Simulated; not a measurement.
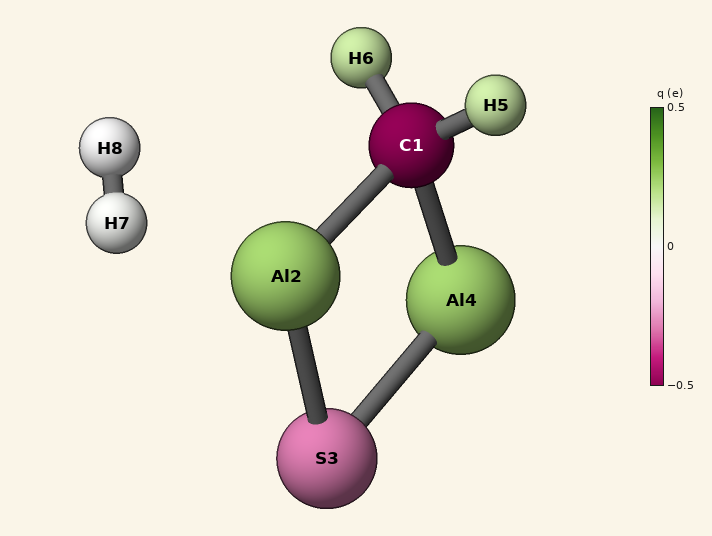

Atoms are coloured by their Mulliken charges. The computed structure is the end point of a PBE0-D4/def2-TZVP optimisation. No frequency run is at hand to confirm it as a minimum. Level of theory: RKS PBE0-D4/def2-TZVP.

Give the Mulliken charges atom by atom.

```tsv
atom	value (e)
C1	−0.49
Al2	0.23
S3	−0.29
Al4	0.23
H5	0.16
H6	0.16
H7	0.01
H8	0.00
```

Mulliken values depend strongly on the basis set and can even reverse the polarity of a bond.

Timing: the PBE0-D4/def2-TZVP run behind this (8 atoms in its input) took 4.1 min of wall time on 2 threads of Arm Neoverse V1. The host was shared, and the program was a development build.
